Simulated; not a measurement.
# Run report: SiH5OF, molecular dynamics (part 1 of 4)

System: SiH5OF.
Method: RKS BLYP-D4/def2-SVP.

It belongs to a series of runs on one base structure; here: dynamics from the highest image of the converged band.

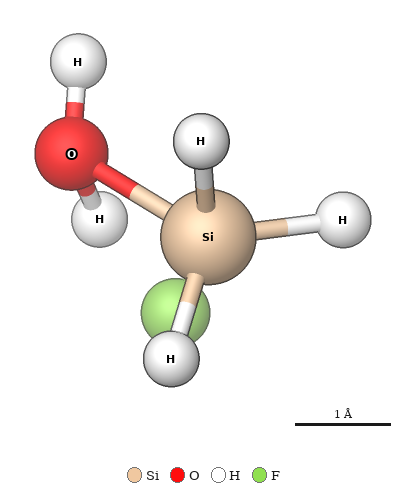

Figure 1. The input geometry (ball-and-stick view, seen at a tilt).

The input
```yaml
crystal:
  periodic: [false, false, false]
  atoms:
    - { symbol: Si, position_ang: [0.080809, -0.164012, -0.028134] }
    - { symbol: O, position_ang: [0.074879, -0.062581, 1.870208] }
    - { symbol: H, position_ang: [-0.7939, 0.007205, 2.314154] }
    - { symbol: H, position_ang: [1.357221, 0.297241, -0.647381] }
    - { symbol: H, position_ang: [-0.805951, 1.072129, -0.100052] }
    - { symbol: H, position_ang: [-0.760732, -1.162918, -0.763296] }
    - { symbol: F, position_ang: [1.023266, -1.699568, 0.763128] }
    - { symbol: H, position_ang: [0.565308, -1.073095, 1.768272] }
basis:
  gaussian: { orbitals: def2-SVP }
hamiltonian:
  xc: blyp
  dispersion: d4
md:
  timestep: 0.5
  n_steps: 200
  ensemble: nve
  temperature: 100.0
  initial_velocities: maxwell_boltzmann
  seed: 3321
```

Command:
```bash
dft run input.yaml --threads 1 --pin off --max-ram 2048MiB --backend cpu --events-out ev --progress --plain --runs-dir out
```

Output
```
Engine: dft, aarch64-unknown-linux-gnu
Functional definition: BLYP
  parameter beta = 0.0042
  parameter a = 0.04918
  parameter b = 0.132
  parameter c = 0.2533
  parameter d = 0.349
  exchange = b88_x(beta = beta)
  correlation = lyp_c(a = a, b = b, c = c, d = d)
777 factors; their error is unknown
mean field evaluation 1: about -12710.4964 eV, gradient 5.5e1 eV
mean field evaluation 2: about -12697.1151 eV, gradient 1.0e2 eV
mean field evaluation 4: about -12715.6443 eV, gradient 7.3e0 eV
mean field evaluation 8: about -12715.7264 eV, gradient 3.6e-2 eV
mean field evaluation 16: about -12715.6778 eV, gradient 2.3e-5 eV
mean field -12715.67776358 eV, -467.2925388157 hartree, gradient 2.3e-5 eV, S^2 0.000000; 0 other end points of the search recorded, 0 dependent functions left out
the calculation of the forces begins
reference -12715.67805337 eV, -467.2925494651 hartree; 18, 18 occupied and 53, 53 virtual orbitals, 777 factors
md step     0: t =     0.00 fs  T =   100.0 K  F+E_penalty+E_count = -12715.90900785 eV  E_kin = 0.077556 eV  conserved = -12715.83145185 eV  (25 SCF iters)
these checks for a lower state are left out or cut short: starts, cluster_reference, orbital_swaps, neighbouring_geometries, increment
777 factors; their error is unknown
mean field -12715.67728369 eV, -467.2925211801 hartree, gradient 1.7e-5 eV, S^2 0.000000; 0 other end points of the search recorded, 0 dependent functions left out
the calculation of the forces begins
reference -12715.67757327 eV, -467.2925318217 hartree; 18, 18 occupied and 53, 53 virtual orbitals, 777 factors
md step     1: t =     0.50 fs  T =    99.3 K  F+E_penalty+E_count = -12715.90846815 eV  E_kin = 0.077019 eV  conserved = -12715.83144930 eV  (29 SCF iters)
[... from here on the SCF iterations and repeated set-up lines of each step are left out, up to the last step ...]
md step     2: t =     1.00 fs  T =    97.3 K  F+E_penalty+E_count = -12715.90689242 eV  E_kin = 0.075451 eV  conserved = -12715.83144096 eV  (29 SCF iters)
md step     3: t =     1.50 fs  T =    94.1 K  F+E_penalty+E_count = -12715.90441687 eV  E_kin = 0.072988 eV  conserved = -12715.83142910 eV  (27 SCF iters)
md step     4: t =     2.00 fs  T =    90.0 K  F+E_penalty+E_count = -12715.90124182 eV  E_kin = 0.069827 eV  conserved = -12715.83141457 eV  (28 SCF iters)
md step     5: t =     2.50 fs  T =    85.4 K  F+E_penalty+E_count = -12715.89760444 eV  E_kin = 0.066205 eV  conserved = -12715.83139964 eV  (29 SCF iters)
md step     6: t =     3.00 fs  T =    80.4 K  F+E_penalty+E_count = -12715.89374847 eV  E_kin = 0.062363 eV  conserved = -12715.83138559 eV  (29 SCF iters)
md step     7: t =     3.50 fs  T =    75.5 K  F+E_penalty+E_count = -12715.88990310 eV  E_kin = 0.058530 eV  conserved = -12715.83137355 eV  (28 SCF iters)
md step     8: t =     4.00 fs  T =    70.8 K  F+E_penalty+E_count = -12715.88626594 eV  E_kin = 0.054901 eV  conserved = -12715.83136448 eV  (29 SCF iters)
md step     9: t =     4.50 fs  T =    66.6 K  F+E_penalty+E_count = -12715.88298892 eV  E_kin = 0.051630 eV  conserved = -12715.83135876 eV  (29 SCF iters)
md step    10: t =     5.00 fs  T =    62.9 K  F+E_penalty+E_count = -12715.88016709 eV  E_kin = 0.048810 eV  conserved = -12715.83135715 eV  (29 SCF iters)
md step    11: t =     5.50 fs  T =    59.9 K  F+E_penalty+E_count = -12715.87782861 eV  E_kin = 0.046469 eV  conserved = -12715.83135987 eV  (29 SCF iters)
md step    12: t =     6.00 fs  T =    57.5 K  F+E_penalty+E_count = -12715.87593229 eV  E_kin = 0.044566 eV  conserved = -12715.83136637 eV  (29 SCF iters)
md step    13: t =     6.50 fs  T =    55.4 K  F+E_penalty+E_count = -12715.87437550 eV  E_kin = 0.043001 eV  conserved = -12715.83137484 eV  (29 SCF iters)
md step    14: t =     7.00 fs  T =    53.7 K  F+E_penalty+E_count = -12715.87301742 eV  E_kin = 0.041633 eV  conserved = -12715.83138436 eV  (29 SCF iters)
md step    15: t =     7.50 fs  T =    52.0 K  F+E_penalty+E_count = -12715.87170789 eV  E_kin = 0.040316 eV  conserved = -12715.83139194 eV  (29 SCF iters)
md step    16: t =     8.00 fs  T =    50.2 K  F+E_penalty+E_count = -12715.87032672 eV  E_kin = 0.038931 eV  conserved = -12715.83139559 eV  (29 SCF iters)
md step    17: t =     8.50 fs  T =    48.3 K  F+E_penalty+E_count = -12715.86881577 eV  E_kin = 0.037422 eV  conserved = -12715.83139408 eV  (27 SCF iters)
md step    18: t =     9.00 fs  T =    46.2 K  F+E_penalty+E_count = -12715.86719824 eV  E_kin = 0.035811 eV  conserved = -12715.83138747 eV  (29 SCF iters)
md step    19: t =     9.50 fs  T =    44.1 K  F+E_penalty+E_count = -12715.86557768 eV  E_kin = 0.034200 eV  conserved = -12715.83137720 eV  (29 SCF iters)
md step    20: t =    10.00 fs  T =    42.2 K  F+E_penalty+E_count = -12715.86411536 eV  E_kin = 0.032750 eV  conserved = -12715.83136577 eV  (29 SCF iters)
md step    21: t =    10.50 fs  T =    40.8 K  F+E_penalty+E_count = -12715.86299102 eV  E_kin = 0.031635 eV  conserved = -12715.83135603 eV  (23 SCF iters)
md step    22: t =    11.00 fs  T =    40.0 K  F+E_penalty+E_count = -12715.86235816 eV  E_kin = 0.031008 eV  conserved = -12715.83135036 eV  (23 SCF iters)
md step    23: t =    11.50 fs  T =    39.9 K  F+E_penalty+E_count = -12715.86230643 eV  E_kin = 0.030956 eV  conserved = -12715.83135004 eV  (23 SCF iters)
md step    24: t =    12.00 fs  T =    40.6 K  F+E_penalty+E_count = -12715.86284142 eV  E_kin = 0.031486 eV  conserved = -12715.83135503 eV  (23 SCF iters)
md step    25: t =    12.50 fs  T =    41.9 K  F+E_penalty+E_count = -12715.86388544 eV  E_kin = 0.032521 eV  conserved = -12715.83136406 eV  (29 SCF iters)
md step    26: t =    13.00 fs  T =    43.7 K  F+E_penalty+E_count = -12715.86529643 eV  E_kin = 0.033921 eV  conserved = -12715.83137535 eV  (29 SCF iters)
md step    27: t =    13.50 fs  T =    45.8 K  F+E_penalty+E_count = -12715.86689592 eV  E_kin = 0.035509 eV  conserved = -12715.83138708 eV  (29 SCF iters)
md step    28: t =    14.00 fs  T =    47.8 K  F+E_penalty+E_count = -12715.86849786 eV  E_kin = 0.037100 eV  conserved = -12715.83139780 eV  (29 SCF iters)
md step    29: t =    14.50 fs  T =    49.7 K  F+E_penalty+E_count = -12715.86993157 eV  E_kin = 0.038525 eV  conserved = -12715.83140655 eV  (28 SCF iters)
md step    30: t =    15.00 fs  T =    51.1 K  F+E_penalty+E_count = -12715.87105717 eV  E_kin = 0.039644 eV  conserved = -12715.83141276 eV  (29 SCF iters)
md step    31: t =    15.50 fs  T =    52.0 K  F+E_penalty+E_count = -12715.87177502 eV  E_kin = 0.040359 eV  conserved = -12715.83141599 eV  (29 SCF iters)
md step    32: t =    16.00 fs  T =    52.4 K  F+E_penalty+E_count = -12715.87203249 eV  E_kin = 0.040617 eV  conserved = -12715.83141587 eV  (28 SCF iters)
md step    33: t =    16.50 fs  T =    52.1 K  F+E_penalty+E_count = -12715.87183021 eV  E_kin = 0.040418 eV  conserved = -12715.83141202 eV  (29 SCF iters)
md step    34: t =    17.00 fs  T =    51.3 K  F+E_penalty+E_count = -12715.87122840 eV  E_kin = 0.039824 eV  conserved = -12715.83140481 eV  (29 SCF iters)
md step    35: t =    17.50 fs  T =    50.2 K  F+E_penalty+E_count = -12715.87034735 eV  E_kin = 0.038954 eV  conserved = -12715.83139352 eV  (29 SCF iters)
md step    36: t =    18.00 fs  T =    49.0 K  F+E_penalty+E_count = -12715.86936514 eV  E_kin = 0.037985 eV  conserved = -12715.83137974 eV  (29 SCF iters)
md step    37: t =    18.50 fs  T =    47.9 K  F+E_penalty+E_count = -12715.86849848 eV  E_kin = 0.037133 eV  conserved = -12715.83136536 eV  (26 SCF iters)
md step    38: t =    19.00 fs  T =    47.2 K  F+E_penalty+E_count = -12715.86797352 eV  E_kin = 0.036621 eV  conserved = -12715.83135280 eV  (28 SCF iters)
md step    39: t =    19.50 fs  T =    47.2 K  F+E_penalty+E_count = -12715.86798772 eV  E_kin = 0.036643 eV  conserved = -12715.83134445 eV  (29 SCF iters)
md step    40: t =    20.00 fs  T =    48.1 K  F+E_penalty+E_count = -12715.86867173 eV  E_kin = 0.037330 eV  conserved = -12715.83134164 eV  (29 SCF iters)
md step    41: t =    20.50 fs  T =    49.9 K  F+E_penalty+E_count = -12715.87006403 eV  E_kin = 0.038718 eV  conserved = -12715.83134574 eV  (29 SCF iters)
md step    42: t =    21.00 fs  T =    52.5 K  F+E_penalty+E_count = -12715.87210038 eV  E_kin = 0.040745 eV  conserved = -12715.83135546 eV  (29 SCF iters)
md step    43: t =    21.50 fs  T =    55.8 K  F+E_penalty+E_count = -12715.87462908 eV  E_kin = 0.043260 eV  conserved = -12715.83136927 eV  (29 SCF iters)
md step    44: t =    22.00 fs  T =    59.4 K  F+E_penalty+E_count = -12715.87743854 eV  E_kin = 0.046054 eV  conserved = -12715.83138405 eV  (29 SCF iters)
md step    45: t =    22.50 fs  T =    63.0 K  F+E_penalty+E_count = -12715.88029589 eV  E_kin = 0.048898 eV  conserved = -12715.83139752 eV  (29 SCF iters)
md step    46: t =    23.00 fs  T =    66.5 K  F+E_penalty+E_count = -12715.88298146 eV  E_kin = 0.051572 eV  conserved = -12715.83140912 eV  (28 SCF iters)
md step    47: t =    23.50 fs  T =    69.5 K  F+E_penalty+E_count = -12715.88531074 eV  E_kin = 0.053893 eV  conserved = -12715.83141751 eV  (29 SCF iters)
md step    48: t =    24.00 fs  T =    71.9 K  F+E_penalty+E_count = -12715.88714948 eV  E_kin = 0.055727 eV  conserved = -12715.83142250 eV  (28 SCF iters)
md step    49: t =    24.50 fs  T =    73.5 K  F+E_penalty+E_count = -12715.88841676 eV  E_kin = 0.056993 eV  conserved = -12715.83142423 eV  (28 SCF iters)
md step    50: t =    25.00 fs  T =    74.3 K  F+E_penalty+E_count = -12715.88908292 eV  E_kin = 0.057660 eV  conserved = -12715.83142292 eV  (29 SCF iters)
md step    51: t =    25.50 fs  T =    74.5 K  F+E_penalty+E_count = -12715.88916596 eV  E_kin = 0.057747 eV  conserved = -12715.83141893 eV  (29 SCF iters)
md step    52: t =    26.00 fs  T =    73.9 K  F+E_penalty+E_count = -12715.88872725 eV  E_kin = 0.057315 eV  conserved = -12715.83141260 eV  (29 SCF iters)
md step    53: t =    26.50 fs  T =    72.8 K  F+E_penalty+E_count = -12715.88786616 eV  E_kin = 0.056462 eV  conserved = -12715.83140404 eV  (29 SCF iters)
md step    54: t =    27.00 fs  T =    71.3 K  F+E_penalty+E_count = -12715.88671368 eV  E_kin = 0.055319 eV  conserved = -12715.83139497 eV  (29 SCF iters)
md step    55: t =    27.50 fs  T =    69.7 K  F+E_penalty+E_count = -12715.88541594 eV  E_kin = 0.054030 eV  conserved = -12715.83138623 eV  (28 SCF iters)
md step    56: t =    28.00 fs  T =    68.0 K  F+E_penalty+E_count = -12715.88411592 eV  E_kin = 0.052737 eV  conserved = -12715.83137940 eV  (26 SCF iters)
md step    57: t =    28.50 fs  T =    66.5 K  F+E_penalty+E_count = -12715.88292968 eV  E_kin = 0.051554 eV  conserved = -12715.83137571 eV  (29 SCF iters)
md step    58: t =    29.00 fs  T =    65.2 K  F+E_penalty+E_count = -12715.88192720 eV  E_kin = 0.050551 eV  conserved = -12715.83137606 eV  (29 SCF iters)
md step    59: t =    29.50 fs  T =    64.1 K  F+E_penalty+E_count = -12715.88112244 eV  E_kin = 0.049743 eV  conserved = -12715.83137927 eV  (29 SCF iters)
md step    60: t =    30.00 fs  T =    63.3 K  F+E_penalty+E_count = -12715.88048312 eV  E_kin = 0.049099 eV  conserved = -12715.83138410 eV  (28 SCF iters)
md step    61: t =    30.50 fs  T =    62.6 K  F+E_penalty+E_count = -12715.87995366 eV  E_kin = 0.048565 eV  conserved = -12715.83138829 eV  (29 SCF iters)
md step    62: t =    31.00 fs  T =    62.0 K  F+E_penalty+E_count = -12715.87949040 eV  E_kin = 0.048101 eV  conserved = -12715.83138953 eV  (28 SCF iters)
md step    63: t =    31.50 fs  T =    61.5 K  F+E_penalty+E_count = -12715.87909656 eV  E_kin = 0.047710 eV  conserved = -12715.83138619 eV  (28 SCF iters)
md step    64: t =    32.00 fs  T =    61.2 K  F+E_penalty+E_count = -12715.87884727 eV  E_kin = 0.047469 eV  conserved = -12715.83137836 eV  (28 SCF iters)
md step    65: t =    32.50 fs  T =    61.3 K  F+E_penalty+E_count = -12715.87889342 eV  E_kin = 0.047527 eV  conserved = -12715.83136593 eV  (29 SCF iters)
md step    66: t =    33.00 fs  T =    62.0 K  F+E_penalty+E_count = -12715.87944975 eV  E_kin = 0.048099 eV  conserved = -12715.83135123 eV  (29 SCF iters)
md step    67: t =    33.50 fs  T =    63.7 K  F+E_penalty+E_count = -12715.88076087 eV  E_kin = 0.049424 eV  conserved = -12715.83133701 eV  (29 SCF iters)
md step    68: t =    34.00 fs  T =    66.7 K  F+E_penalty+E_count = -12715.88305882 eV  E_kin = 0.051733 eV  conserved = -12715.83132551 eV  (28 SCF iters)
md step    69: t =    34.50 fs  T =    71.2 K  F+E_penalty+E_count = -12715.88652268 eV  E_kin = 0.055203 eV  conserved = -12715.83131963 eV  (28 SCF iters)
md step    70: t =    35.00 fs  T =    77.3 K  F+E_penalty+E_count = -12715.89124381 eV  E_kin = 0.059924 eV  conserved = -12715.83132016 eV  (28 SCF iters)
md step    71: t =    35.50 fs  T =    85.0 K  F+E_penalty+E_count = -12715.89721144 eV  E_kin = 0.065885 eV  conserved = -12715.83132684 eV  (28 SCF iters)
md step    72: t =    36.00 fs  T =    94.1 K  F+E_penalty+E_count = -12715.90431575 eV  E_kin = 0.072977 eV  conserved = -12715.83133851 eV  (29 SCF iters)
md step    73: t =    36.50 fs  T =   104.5 K  F+E_penalty+E_count = -12715.91236697 eV  E_kin = 0.081014 eV  conserved = -12715.83135338 eV  (28 SCF iters)
md step    74: t =    37.00 fs  T =   115.7 K  F+E_penalty+E_count = -12715.92112398 eV  E_kin = 0.089754 eV  conserved = -12715.83136950 eV  (29 SCF iters)
md step    75: t =    37.50 fs  T =   127.6 K  F+E_penalty+E_count = -12715.93032571 eV  E_kin = 0.098941 eV  conserved = -12715.83138509 eV  (27 SCF iters)
md step    76: t =    38.00 fs  T =   139.7 K  F+E_penalty+E_count = -12715.93971997 eV  E_kin = 0.108322 eV  conserved = -12715.83139802 eV  (29 SCF iters)
md step    77: t =    38.50 fs  T =   151.7 K  F+E_penalty+E_count = -12715.94909221 eV  E_kin = 0.117684 eV  conserved = -12715.83140778 eV  (28 SCF iters)
md step    78: t =    39.00 fs  T =   163.6 K  F+E_penalty+E_count = -12715.95828681 eV  E_kin = 0.126874 eV  conserved = -12715.83141259 eV  (28 SCF iters)
md step    79: t =    39.50 fs  T =   175.1 K  F+E_penalty+E_count = -12715.96723049 eV  E_kin = 0.135819 eV  conserved = -12715.83141193 eV  (29 SCF iters)
md step    80: t =    40.00 fs  T =   186.4 K  F+E_penalty+E_count = -12715.97594441 eV  E_kin = 0.144540 eV  conserved = -12715.83140476 eV  (29 SCF iters)
md step    81: t =    40.50 fs  T =   197.5 K  F+E_penalty+E_count = -12715.98454857 eV  E_kin = 0.153156 eV  conserved = -12715.83139243 eV  (29 SCF iters)
md step    82: t =    41.00 fs  T =   208.7 K  F+E_penalty+E_count = -12715.99324411 eV  E_kin = 0.161867 eV  conserved = -12715.83137706 eV  (27 SCF iters)
md step    83: t =    41.50 fs  T =   220.4 K  F+E_penalty+E_count = -12716.00227929 eV  E_kin = 0.170918 eV  conserved = -12715.83136159 eV  (28 SCF iters)
md step    84: t =    42.00 fs  T =   232.8 K  F+E_penalty+E_count = -12716.01190135 eV  E_kin = 0.180552 eV  conserved = -12715.83134956 eV  (29 SCF iters)
md step    85: t =    42.50 fs  T =   246.2 K  F+E_penalty+E_count = -12716.02230253 eV  E_kin = 0.190959 eV  conserved = -12715.83134372 eV  (29 SCF iters)
md step    86: t =    43.00 fs  T =   260.8 K  F+E_penalty+E_count = -12716.03357447 eV  E_kin = 0.202228 eV  conserved = -12715.83134618 eV  (28 SCF iters)
md step    87: t =    43.50 fs  T =   276.3 K  F+E_penalty+E_count = -12716.04567883 eV  E_kin = 0.214322 eV  conserved = -12715.83135717 eV  (28 SCF iters, 3 dispersion substeps)
md step    88: t =    44.00 fs  T =   292.8 K  F+E_penalty+E_count = -12716.05844451 eV  E_kin = 0.227069 eV  conserved = -12715.83137530 eV  (29 SCF iters, 3 dispersion substeps)
md step    89: t =    44.50 fs  T =   309.7 K  F+E_penalty+E_count = -12716.07159272 eV  E_kin = 0.240195 eV  conserved = -12715.83139741 eV  (28 SCF iters, 3 dispersion substeps)
md step    90: t =    45.00 fs  T =   326.7 K  F+E_penalty+E_count = -12716.08478876 eV  E_kin = 0.253370 eV  conserved = -12715.83141914 eV  (28 SCF iters, 3 dispersion substeps)
md step    91: t =    45.50 fs  T =   343.3 K  F+E_penalty+E_count = -12716.09771274 eV  E_kin = 0.266277 eV  conserved = -12715.83143542 eV  (28 SCF iters, 3 dispersion substeps)
md step    92: t =    46.00 fs  T =   359.3 K  F+E_penalty+E_count = -12716.11013866 eV  E_kin = 0.278697 eV  conserved = -12715.83144193 eV  (28 SCF iters, 3 dispersion substeps)
md step    93: t =    46.50 fs  T =   374.7 K  F+E_penalty+E_count = -12716.12200311 eV  E_kin = 0.290567 eV  conserved = -12715.83143577 eV  (28 SCF iters, 3 dispersion substeps)
md step    94: t =    47.00 fs  T =   389.4 K  F+E_penalty+E_count = -12716.13344466 eV  E_kin = 0.302027 eV  conserved = -12715.83141750 eV  (28 SCF iters, 3 dispersion substeps)
md step    95: t =    47.50 fs  T =   404.1 K  F+E_penalty+E_count = -12716.14478921 eV  E_kin = 0.313397 eV  conserved = -12715.83139186 eV  (25 SCF iters, 3 dispersion substeps)
md step    96: t =    48.00 fs  T =   419.2 K  F+E_penalty+E_count = -12716.15647009 eV  E_kin = 0.325103 eV  conserved = -12715.83136750 eV  (29 SCF iters, 3 dispersion substeps)
md step    97: t =    48.50 fs  T =   435.2 K  F+E_penalty+E_count = -12716.16889172 eV  E_kin = 0.337538 eV  conserved = -12715.83135414 eV  (29 SCF iters, 3 dispersion substeps)
md step    98: t =    49.00 fs  T =   452.5 K  F+E_penalty+E_count = -12716.18228035 eV  E_kin = 0.350921 eV  conserved = -12715.83135908 eV  (29 SCF iters, 3 dispersion substeps)
md step    99: t =    49.50 fs  T =   470.9 K  F+E_penalty+E_count = -12716.19658046 eV  E_kin = 0.365199 eV  conserved = -12715.83138134 eV  (29 SCF iters, 3 dispersion substeps)
md step   100: t =    50.00 fs  T =   490.0 K  F+E_penalty+E_count = -12716.21145769 eV  E_kin = 0.380043 eV  conserved = -12715.83141444 eV  (28 SCF iters, 3 dispersion substeps)
md step   101: t =    50.50 fs  T =   509.3 K  F+E_penalty+E_count = -12716.22640494 eV  E_kin = 0.394958 eV  conserved = -12715.83144659 eV  (28 SCF iters, 3 dispersion substeps)
md step   102: t =    51.00 fs  T =   527.9 K  F+E_penalty+E_count = -12716.24091892 eV  E_kin = 0.409451 eV  conserved = -12715.83146820 eV  (29 SCF iters, 3 dispersion substeps)
md step   103: t =    51.50 fs  T =   545.7 K  F+E_penalty+E_count = -12716.25466293 eV  E_kin = 0.423190 eV  conserved = -12715.83147249 eV  (28 SCF iters, 3 dispersion substeps)
md step   104: t =    52.00 fs  T =   562.3 K  F+E_penalty+E_count = -12716.26756582 eV  E_kin = 0.436106 eV  conserved = -12715.83145949 eV  (27 SCF iters, 3 dispersion substeps)
md step   105: t =    52.50 fs  T =   578.1 K  F+E_penalty+E_count = -12716.27982249 eV  E_kin = 0.448388 eV  conserved = -12715.83143406 eV  (28 SCF iters, 3 dispersion substeps)
md step   106: t =    53.00 fs  T =   593.6 K  F+E_penalty+E_count = -12716.29181446 eV  E_kin = 0.460409 eV  conserved = -12715.83140570 eV  (28 SCF iters, 3 dispersion substeps)
md step   107: t =    53.50 fs  T =   609.4 K  F+E_penalty+E_count = -12716.30397603 eV  E_kin = 0.472593 eV  conserved = -12715.83138326 eV  (28 SCF iters, 3 dispersion substeps)
md step   108: t =    54.00 fs  T =   625.7 K  F+E_penalty+E_count = -12716.31665166 eV  E_kin = 0.485277 eV  conserved = -12715.83137457 eV  (28 SCF iters, 3 dispersion substeps)
md step   109: t =    54.50 fs  T =   642.9 K  F+E_penalty+E_count = -12716.32997012 eV  E_kin = 0.498585 eV  conserved = -12715.83138485 eV  (27 SCF iters, 3 dispersion substeps)
```

Timing: the BLYP-D4/def2-SVP dynamics run behind this (8 atoms in its input) took 4.6 min (wall time) on one thread of Arm Neoverse V2, with a peak memory of 0.11 GiB. The host was shared with other jobs. The program was a development build.
